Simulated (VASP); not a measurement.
## Run report: NiSi2, potential calculation

NiSi2 (Fm-3m, 3 atoms in the cell), computed with Kohn-Sham DFT of a periodic cell, LDA, VASP PAW LDA potentials, recommended, no spin polarisation (VASP 6.6.1).

The structure was built on a prototype by a generator; it need not be a known phase.

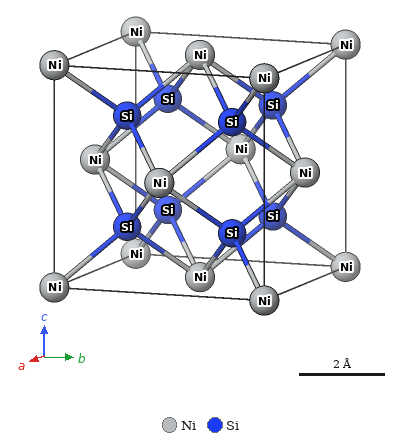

Fig. 1: The structure as given in the input (ball-and-stick view of the cell 4 times as large as that of the calculation, set on its symmetry axes, seen slightly off an axis). Near neighbours in the crystal (not all of them lie inside the picture): Ni has 8 Si at 2.32 Å; Si has 4 Ni at 2.32 Å.

### INCAR
```
SYSTEM = Si2Ni
PREC = Accurate
ENCUT = 520
EDIFF = 1E-7
ISMEAR = 1
SIGMA = 0.1
LREAL = .FALSE.
LASPH = .TRUE.
NELM = 100
ALGO = Normal
ISIF = 2
LWAVE = .FALSE.
LCHARG = .TRUE.
LVHAR = .TRUE.
```

### KPOINTS
```
Automatic mesh
0
G
  14 14 14
  0 0 0
```

### POSCAR
```
Si2Ni                                   
1.0
   -0.0000000000      2.6769050844      2.6769050844
    2.6769050844     -0.0000000000      2.6769050844
    2.6769050844      2.6769050844      0.0000000000
  Ni              Si            
     1     2
Direct
     0.0000000000000000    0.0000000000000000    0.0000000000000000
     0.2500000000000000    0.2500000000000000    0.2500000000000000
     0.7500000000000000    0.7500000000000000    0.7500000000000000
```

Command:
```bash
cat potpaw_LDA.64/Ni/POTCAR potpaw_LDA.64/Si/POTCAR > POTCAR
mpirun -np 1 vasp_std > vasp.out
```

### OSZICAR
```
N       E                     dE             d eps       ncg     rms          rms(c)
DAV:   1     0.702224462573E+02    0.70222E+02   -0.80368E+03  2720   0.143E+03
DAV:   2    -0.174827995770E+02   -0.87705E+02   -0.82524E+02  2784   0.255E+02
DAV:   3    -0.218804446533E+02   -0.43976E+01   -0.42858E+01  3481   0.644E+01
DAV:   4    -0.219695349262E+02   -0.89090E-01   -0.88648E-01  3269   0.863E+00
DAV:   5    -0.219719480776E+02   -0.24132E-02   -0.24110E-02  3514   0.150E+00    0.164E+01
DAV:   6    -0.259222143553E+02   -0.39503E+01   -0.50318E+01  3000   0.180E+02    0.233E+01
DAV:   7    -0.199924959883E+02    0.59297E+01   -0.15092E+01  3257   0.115E+02    0.383E+00
DAV:   8    -0.199619489928E+02    0.30547E-01   -0.20876E+00  4067   0.239E+01    0.278E+00
DAV:   9    -0.199001171710E+02    0.61832E-01   -0.29704E-01  3325   0.118E+01    0.550E-01
DAV:  10    -0.198989490930E+02    0.11681E-02   -0.11052E-02  3764   0.206E+00    0.250E-01
DAV:  11    -0.198987396624E+02    0.20943E-03   -0.70103E-04  3393   0.225E-01    0.472E-02
DAV:  12    -0.198987520198E+02   -0.12357E-04   -0.59951E-05  4078   0.154E-01    0.240E-02
DAV:  13    -0.198987456056E+02    0.64142E-05   -0.15778E-05  3718   0.103E-01    0.666E-03
DAV:  14    -0.198987456400E+02   -0.34391E-07   -0.29006E-06  4335   0.276E-02    0.305E-03
DAV:  15    -0.198987455264E+02    0.11362E-06   -0.36678E-07  2850   0.132E-02    0.599E-04
DAV:  16    -0.198987455267E+02   -0.37744E-09   -0.34901E-08  1787   0.180E-03
   1 F= -.19898746E+02 E0= -.19898788E+02  d E =0.128190E-03
```

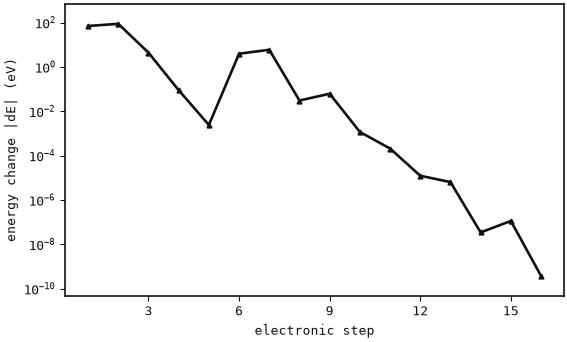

Fig. 2: Convergence of the self-consistent field: energy change |dE| against the electronic step. It takes 16 electronic steps. The density is held fixed in the first few steps, and dE rises again when its update begins.

### Parts of OUTCAR
```
SYSTEM = Si2Ni
   PREC = Accurate
   ENCUT = 520
   EDIFF = 1E-7
   ISMEAR = 1
   LREAL = .FALSE.
   LASPH = .TRUE.
   NELM = 100
   ISIF = 2

 ion  position               nearest neighbor table
   1  0.000  0.000  0.000-   2 2.32   3 2.32   3 2.32   3 2.32   3 2.32   2 2.32   2 2.32   2 2.32

   2  0.250  0.250  0.250-   1 2.32   1 2.32   1 2.32   1 2.32   3 2.68   3 2.68   3 2.68   3 2.68
                             3 2.68   3 2.68
   3  0.750  0.750  0.750-   1 2.32   1 2.32   1 2.32   1 2.32   2 2.68   2 2.68   2 2.68   2 2.68
                             2 2.68   2 2.68

  LATTYP: Found a face centered cubic cell.
 ALAT       =     5.3538101688

  Lattice vectors:

 A1 = (   0.0000000000,   2.6769050844,   2.6769050844)
 A2 = (   2.6769050844,   0.0000000000,   2.6769050844)
 A3 = (   2.6769050844,   2.6769050844,   0.0000000000)

Analysis of symmetry for initial positions (statically):
=====================================================================
 Subroutine PRICEL returns:
 Original cell was already a primitive cell.

 Routine SETGRP: Setting up the symmetry group for a
 face centered cubic supercell.

 Subroutine GETGRP returns: Found 48 space group operations
 (whereof 48 operations were pure point group operations)
 out of a pool of 48 trial point group operations.

The static configuration has the point symmetry O_h .

Analysis of symmetry for dynamics (positions and initial velocities):
=====================================================================
 Subroutine PRICEL returns:
 Original cell was already a primitive cell.

 Routine SETGRP: Setting up the symmetry group for a
 face centered cubic supercell.

 Subroutine GETGRP returns: Found 48 space group operations
 (whereof 48 operations were pure point group operations)
 out of a pool of 48 trial point group operations.

The dynamic configuration has the point symmetry O_h .

 Subroutine INISYM returns: Found 48 space group operations
 (whereof 48 operations are pure point group operations),
 and found     1 'primitive' translations

----------------------------------------------------------------------------------------

                                     Primitive cell

  volume of cell :      38.3644

  direct lattice vectors                    reciprocal lattice vectors
     0.000000000  2.676905084  2.676905084    -0.186782865  0.186782865  0.186782865
     2.676905084  0.000000000  2.676905084     0.186782865 -0.186782865  0.186782865
     2.676905084  2.676905084  0.000000000     0.186782865  0.186782865 -0.186782865

  length of vectors
     3.785715476  3.785715476  3.785715476     0.323517412  0.323517412  0.323517412

  position of ions in fractional coordinates (direct lattice)
     0.000000000  0.000000000  0.000000000
     0.250000000  0.250000000  0.250000000
     0.750000000  0.750000000  0.750000000

  ion indices of the primitive-cell ions
   primitive index   ion index
                 1           1
                 2           2
                 3           3

----------------------------------------------------------------------------------------

 KPOINTS: Automatic mesh

Automatic generation of k-mesh.
 Grid dimensions read from file:
 generate k-points for:   14   14   14

 Generating k-lattice:

  Cartesian coordinates                     Fractional coordinates (reciprocal lattice)
    -0.013341633  0.013341633  0.013341633     0.071428571  0.000000000  0.000000000
     0.013341633 -0.013341633  0.013341633     0.000000000  0.071428571  0.000000000
     0.013341633  0.013341633 -0.013341633     0.000000000  0.000000000  0.071428571

  Length of vectors
     0.023108387  0.023108387  0.023108387

  Shift w.r.t. Gamma in fractional coordinates (k-lattice)
     0.000000000  0.000000000  0.000000000

 Subroutine IBZKPT returns following result:
 ===========================================

 Found    104 irreducible k-points:

 Following reciprocal coordinates:
            Coordinates               Weight
  0.000000  0.000000  0.000000      1.000000
  0.071429  0.000000  0.000000      8.000000
  0.142857  0.000000  0.000000      8.000000
  0.214286  0.000000  0.000000      8.000000
  0.285714  0.000000  0.000000      8.000000
  0.357143  0.000000  0.000000      8.000000
  0.428571  0.000000  0.000000      8.000000
  0.500000  0.000000  0.000000      4.000000
  0.071429  0.071429  0.000000      6.000000
  0.142857  0.071429  0.000000     24.000000
  0.214286  0.071429  0.000000     24.000000
  0.285714  0.071429  0.000000     24.000000
  0.357143  0.071429  0.000000     24.000000
  0.428571  0.071429  0.000000     24.000000
  0.500000  0.071429  0.000000     24.000000
 -0.428571  0.071429  0.000000     24.000000
 -0.357143  0.071429  0.000000     24.000000
 -0.285714  0.071429  0.000000     24.000000
 -0.214286  0.071429  0.000000     24.000000
 -0.142857  0.071429  0.000000     24.000000
 -0.071429  0.071429  0.000000     12.000000
  0.142857  0.142857  0.000000      6.000000
  0.214286  0.142857  0.000000     24.000000
  0.285714  0.142857  0.000000     24.000000
 [... further k-points ...]
   k-points           NKPTS =    104   k-points in BZ     NKDIM =    104   number of bands    NBANDS=     13
   number of dos      NEDOS =    301   number of ions     NIONS =      3
   total plane-waves  NPLWV =  21952
   dimension x,y,z NGX =    28 NGY =   28 NGZ =   28
   dimension x,y,z NGXF=    56 NGYF=   56 NGZF=   56
   ions per type =               1   2
   NGX,Y,Z   is equivalent  to a cutoff of  12.30, 12.30, 12.30 a.u.
   NGXF,Y,Z  is equivalent  to a cutoff of  24.59, 24.59, 24.59 a.u.
 SYSTEM =  Si2Ni
   PREC   = accura    normal or accurate (medium, high low for compatibility)
   ISTART =      0    job   : 0-new  1-cont  2-samecut
   ICHARG =      2    charge: 1-file 2-atom 10-const
   ISPIN  =      1    spin polarized calculation?
   LNONCOLLINEAR =      F non collinear calculations
   LSORBIT =      F    spin-orbit coupling
   LASPH  =      T    aspherical Exc in radial PAW
   ENCUT  =  520.0 eV  38.22 Ry    6.18 a.u.   7.04  7.04  7.04*2*pi/ulx,y,z
   NELM   =    100;   NELMIN=  2; NELMDL= -5     # of ELM steps
   EDIFF  = 0.1E-06   stopping-criterion for ELM
   LREAL  =      F    real-space projection
   EDIFFG = 0.1E-05   stopping-criterion for IOM
   NSW    =      0    number of steps for IOM
   IBRION =     -1    ionic relax: 0-MD 1-quasi-New 2-CG
   NFREE  =      0    steps in history (QN), initial steepest desc. (CG)
   ISIF   =      2    stress and relaxation
   ISYM   =      2    0-nonsym 1-usesym 2-fastsym
   POTIM  = 0.5000    time-step for ionic-motion
   TEBEG  =    0.0;   TEEND  =   0.0 temperature during run
   PSTRESS=    0.0 pullay stress
   NELECT =      18.0000    total number of electrons
   NUPDOWN=      -1.0000    fix difference up-down
   EMIN   =  10.00;   EMAX   =-10.00  energy-range for DOS
   EFERMI =   0.00;   METHOD = LEGACY
   ISMEAR =     1;   SIGMA  =   0.10  broadening in eV -4-tet -1-fermi 0-gaus
   EFERMI_NEDOS =   21; number of points for ismear=-14 and -15
   IALGO  =     38    algorithm
   IMIX   =      4    mixing-type and parameters
     AMIX     =   0.40;   BMIX     =  1.00
     AMIX_MAG =   1.60;   BMIX_MAG =  1.00
  volume/ion in A,a.u.               =      12.79        86.30
  Fermi-wavevector in a.u.,A,eV,Ry     =   1.272104  2.403928 22.017616  1.618249
  Thomas-Fermi vector in A             =   2.405001
   LORBIT       =      0    0 simple, 1 ext, 2 COOP (PROOUT), +10 PAW based schemes
   GGA     = CA    functional components
   LHFCALC =     F    Hartree Fock is set to
   AEXX    =    0.0000 exact exchange contribution
   IVDW    =     0    specifies the selected vdW correction
   LEPSILON=     F    determine dielectric tensor
   LRPA    =     F    only Hartree local field effects (RPA)
 non-spin polarized calculation
 Methfessel and Paxton  Order N= 1 SIGMA  =   0.10
  energy-cutoff  :      520.00
  volume of cell :       38.36
 maximum number of plane-waves:      1056
   NGX = 15   NGY = 15   NGZ = 15

 number of electron      17.9999990 magnetization

 Free energy of the ion-electron system (eV)
  ---------------------------------------------------
  ext. energy  EPLUGINS =         0.00000000
  ---------------------------------------------------
  free energy    TOTEN  =       -19.89874553 eV

  energy without entropy =      -19.89887372  energy(sigma->0) =      -19.89878826

 E-fermi :  10.8560     XC(G=0): -11.8900     alpha+bet :-17.2455

 val. band max:       10.8511099128   @ k =  -0.2143   0.1429   0.0000
 cond. band min:      10.8794139707   @ k =  -0.4286   0.4286   0.0714
 fundamental gap:      0.0283040578
 Fermi energy:        10.8560330006

 k-point     1 :       0.0000    0.0000    0.0000
  band No.  band energies     occupation
      1      -3.2927      2.00000
      2       5.3712      2.00000
      3       5.3712      2.00000
      4       5.3712      2.00000
      5       7.1004      2.00000
      6       7.1004      2.00000
      7      10.6420      2.00992
      8      12.5420     -0.00000
      9      12.5420     -0.00000
     10      12.5420     -0.00000
     11      13.0314      0.00000
     12      13.0314      0.00000
     13      13.0314      0.00000

 k-point     2 :       0.0714    0.0000    0.0000
  band No.  band energies     occupation
      1      -3.2154      2.00000
      2       5.2246      2.00000
      3       5.3961      2.00000
      4       5.3961      2.00000
      5       7.0855      2.00000
      6       7.0855      2.00000
      7      10.5062      2.00001
      8      11.6545     -0.00000
      9      12.0915     -0.00000
     10      12.0915     -0.00000
     11      13.4989      0.00000
     12      13.4989      0.00000
     13      14.1237      0.00000

 k-point     3 :       0.1429    0.0000    0.0000
  band No.  band energies     occupation
      1      -2.9846      2.00000
      2       4.8034      2.00000
      3       5.4657      2.00000
      4       5.4657      2.00000
      5       7.0502      2.00000
      6       7.0502      2.00000
      7       9.6597      2.00000
      8      11.5003     -0.00000
      9      11.5003     -0.00000
     10      11.5036     -0.00000
     11      13.8318      0.00000
     12      13.8318      0.00000
     13      14.9125      0.00000

 k-point     4 :       0.2143    0.0000    0.0000
  band No.  band energies     occupation
      1      -2.6033      2.00000
      2       4.1445      2.00000
      3       5.5647      2.00000
      4       5.5647      2.00000
      5       7.0210      2.00000
      6       7.0210      2.00000
      7       8.6392      2.00000
      8      10.9181      0.14185
      9      10.9181      0.14185
     10      11.7990     -0.00000
     11      13.5025      0.00000
     12      13.5025      0.00000
     13      14.5058      0.00000

 k-point     5 :       0.2857    0.0000    0.0000
  band No.  band energies     occupation
      1      -2.0773      2.00000
      2       3.2942      2.00000
      3       5.6669      2.00000
      4       5.6669      2.00000
      5       7.0332      2.00000
      6       7.0332      2.00000
      7       7.8344      2.00000
      8      10.3524      2.00000
      9      10.3524      2.00000
     10      12.1288     -0.00000
     11      13.1106      0.00000
     12      13.1106      0.00000
     13      14.0858      0.00000

 [... the levels of 18 k-points are left out ...]

 k-point    24 :       0.2857    0.1429    0.0000
  band No.  band energies     occupation
      1      -2.1744      2.00000
      2       3.8903      2.00000
      3       5.5474      2.00000
      4       5.5846      2.00000
      5       6.5654      2.00000
      6       7.2366      2.00000
      7       8.2496      2.00000
      8       9.4110      2.00000
      9      10.0123      2.00000
     10      11.2233     -0.00000
     11      13.7520      0.00000
     12      14.4489      0.00000
     13      14.9414      0.00000

 [... further k-points ...]

------------------------ aborting loop because EDIFF is reached ----------------------------------------

  FORCE on cell =-STRESS in cart. coord.  units (eV):
  Direction    XX          YY          ZZ          XY          YZ          ZX
  --------------------------------------------------------------------------------------
  -------------------------------------------------------------------------------------
  Total        0.0022202      0.0022202      0.0022202     -0.0000000      0.0000000      0.0000000
  in kB        0.0927204      0.0927204      0.0927204     -0.0000000      0.0000000      0.0000000
  external PRESSURE =       0.0927204 kB  Pullay stress =       0.0000000 kB

 VOLUME and BASIS-vectors are now :
 -----------------------------------------------------------------------------
  energy-cutoff  :      520.00
  volume of cell :       38.36
      direct lattice vectors                 reciprocal lattice vectors
     0.000000000  2.676905084  2.676905084    -0.186782865  0.186782865  0.186782865
     2.676905084  0.000000000  2.676905084     0.186782865 -0.186782865  0.186782865
     2.676905084  2.676905084  0.000000000     0.186782865  0.186782865 -0.186782865

 POSITION                                       TOTAL-FORCE (eV/Angst)
 -----------------------------------------------------------------------------------
      0.00000      0.00000      0.00000        -0.000000      0.000000     -0.000000
      1.33845      1.33845      1.33845        -0.000000     -0.000000     -0.000000
      4.01536      4.01536      4.01536         0.000000      0.000000      0.000000
 -----------------------------------------------------------------------------------
    total drift:                               -0.000000     -0.000000      0.000000

  FREE ENERGIE OF THE ION-ELECTRON SYSTEM (eV)
  ---------------------------------------------------
  free  energy   TOTEN  =       -19.8987455267 eV

  energy  without entropy=      -19.8988737167  energy(sigma->0) =      -19.89878826
```

### CONTCAR
```
Si2Ni
   1.00000000000000
     0.0000000000000000    2.6769050844000000    2.6769050844000000
     2.6769050844000000    0.0000000000000000    2.6769050844000000
     2.6769050844000000    2.6769050844000000    0.0000000000000000
  Ni              Si
     1     2
Direct
     0.0000000000000000    0.0000000000000000    0.0000000000000000
     0.2500000000000000    0.2500000000000000    0.2500000000000000
     0.7500000000000000    0.7500000000000000    0.7500000000000000

  0.00000000E+00  0.00000000E+00  0.00000000E+00
  0.00000000E+00  0.00000000E+00  0.00000000E+00
  0.00000000E+00  0.00000000E+00  0.00000000E+00
```

### Summary

```csv
quantity,value
outcome,converged
space group (tolerance 0.01 Å),Fm-3m (225)
electrons treated,18
free energy,−19.8987 eV
Fermi energy of the self-consistent step,10.856 eV
gap on the k-point mesh,none (metallic)
pressure,0.01 GPa
largest force (length of the vector),under 0.001 eV/Å
hardware,"1 thread of AMD EPYC (Zen 3), 64 GiB of memory available, shared host"
wall time,49 s
peak memory,0.15 GiB
```

### Remarks

The run has no spin polarisation, so a magnetic state may lie lower.
